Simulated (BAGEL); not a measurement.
# AlCl (aluminium monochloride) at HF/3-21G (density fitting with qzvpp-jkfit)

What is the vertical singlet–triplet gap of AlCl (aluminium monochloride) at HF/3-21G (density fitting with qzvpp-jkfit)? 

The calculation is run with BAGEL 1.2.2.

3 further runs of the same task are left out: 3 set aside as unsound or not needed.

**1. The structure to begin with**

AlCl has 2 atoms, charge 0, and is taken as a singlet. SMILES: `[Al][Cl]`. The bond length is the measured one.

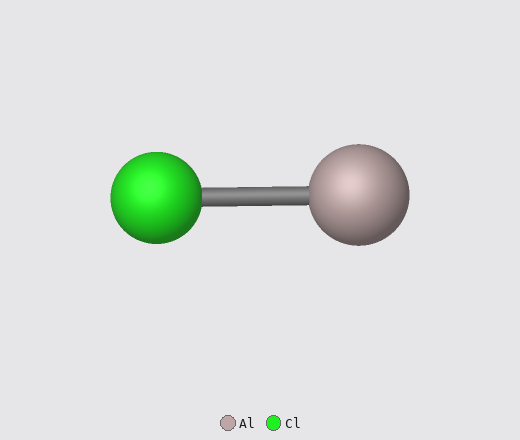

The structure, seen from a chosen angle (aluminium light grey, chlorine green).

**2. The energy at HF/3-21G (density fitting with qzvpp-jkfit)**

Input file hf.json:

```json
{ "bagel": [

{
  "title": "molecule",
  "basis": "3-21g",
  "df_basis": "qzvpp-jkfit",
  "angstrom": "true",
  "geometry": [
    { "atom": "Al", "xyz": [    0.000000,    0.000000,    0.000000 ] },
    { "atom": "Cl", "xyz": [    0.000000,    0.000000,    2.130113 ] }
  ]
},
{
  "title": "hf"
},
{
  "title": "print",
  "file": "orbitals.molden",
  "orbitals": "true"
}

]}
```

Started as:

```console
BAGEL_NUM_THREADS=1 BAGEL hf.json > hf.out
```

Output:

```text
* using 1 threads per process

  ===============================================================
  ===============================================================

  *** Geometry ***

  { "atom" : "Al", "xyz" : [      0.000000,      0.000000,      0.000000 ] },
  { "atom" : "Cl", "xyz" : [      0.000000,      0.000000,      4.025330 ] },

  Number of auxiliary basis functions:      256

  Since a DF basis is specified, we compute 2- and 3-index integrals:
    o Being stored without compression. Storage requirement is 0.001 GB

  Number of basis functions:       26
  Number of electrons      :       30

    * METHOD: MOLECULE                             0.04

  *** RHF ***

  === Nuclear Repulsion ===
    54.9023284483

      * DIIS with orbital gradients will be used.

  === RHF iteration (3-21g) ===
      0       -697.91594476          0.01424284           0.00
      1       -697.94805423          0.00620945           0.00
      2       -697.95346148          0.00069297           0.00
      3       -697.95366406          0.00014215           0.00
      4       -697.95367137          0.00003891           0.00
      5       -697.95367181          0.00000387           0.00
      6       -697.95367182          0.00000045           0.00
      7       -697.95367182          0.00000010           0.00
      8       -697.95367182          0.00000003           0.00
      9       -697.95367182          0.00000000           0.00
    * SCF iteration converged.

    * Permanent dipole moment:
           (    0.000000,     0.000000,     1.011906) a.u.

    * METHOD: HF                                   0.08

    * METHOD: PRINT                                0.00

  ===============================================================
```

Wall time 0.24 s (1 thread of Arm Neoverse V1, shared host).

**3. The triplet at the same level**

Input file job.json:

```json
{ "bagel" : [

{
  "title" : "molecule",
  "basis" : "3-21g",
  "df_basis" : "qzvpp-jkfit",
  "angstrom" : true,
  "geometry" : [
    { "atom" : "Al", "xyz" : [    0.000000,    0.000000,    0.000000 ] },
    { "atom" : "Cl", "xyz" : [    0.000000,    0.000000,    2.130113 ] }
  ]
},
{
  "title" : "uhf",
  "nopen" : 2
},
{
  "title" : "print",
  "file" : "orbitals.molden",
  "orbitals" : true
}

]}
```

Started as:

```console
BAGEL_NUM_THREADS=1 BAGEL job.json > job.out
```

Output:

```text
* using 1 threads per process

  ===============================================================
  ===============================================================

  *** Geometry ***

  { "atom" : "Al", "xyz" : [      0.000000,      0.000000,      0.000000 ] },
  { "atom" : "Cl", "xyz" : [      0.000000,      0.000000,      4.025330 ] },

  Number of auxiliary basis functions:      256

  Since a DF basis is specified, we compute 2- and 3-index integrals:
    o Being stored without compression. Storage requirement is 0.001 GB

  Number of basis functions:       26
  Number of electrons      :       30

    * METHOD: MOLECULE                             0.04

  *** Open-shell HF ***

  === Nuclear Repulsion ===
    54.9023284483

      * DIIS with orbital gradients will be used.

  === UHF iteration (3-21g) ===
      0       -697.82763958          0.02065158           0.01
      1       -697.86368927          0.00927393           0.01
      2       -697.87005508          0.00392132           0.01
      3       -697.87145662          0.00181536           0.01
      4       -697.87227032          0.00031863           0.01
      5       -697.87233862          0.00013868           0.01
      6       -697.87234973          0.00002808           0.01
      7       -697.87235031          0.00000740           0.01
      8       -697.87235035          0.00000173           0.01
      9       -697.87235036          0.00000041           0.01
     10       -697.87235036          0.00000009           0.01
     11       -697.87235036          0.00000003           0.01
     12       -697.87235036          0.00000002           0.01
     13       -697.87235036          0.00000000           0.01
    * SCF iteration converged.

    * S^2 (UHF) is 2.0025

    * Permanent dipole moment:
           (    0.000000,     0.000000,     1.462064) a.u.

    * METHOD: UHF                                  0.14

    * METHOD: PRINT                                0.00

  ===============================================================
```

Run time: 0.3 s. Hardware: 1 thread of Arm Neoverse V1, shared host.

**4. Results**

Level: HF/3-21G (density fitting with qzvpp-jkfit).

| quantity | value |
| --- | --- |
| singlet: total energy | -697.95367 Eh |
| singlet: dipole moment | 2.57 D |
| singlet: HOMO energy | -9.18 eV |
| singlet: LUMO energy | 0.76 eV |
| singlet: HOMO–LUMO gap | 9.95 eV |
| triplet: total energy | -697.87235 Eh |
| triplet: dipole moment | 3.72 D |
| triplet: ⟨S²⟩ | 2.002 |
| vertical energy of the triplet above the singlet | 2.213 eV |

What this shows: At this shape the triplet lies 2.21 eV (51 kcal/mol) above the singlet.
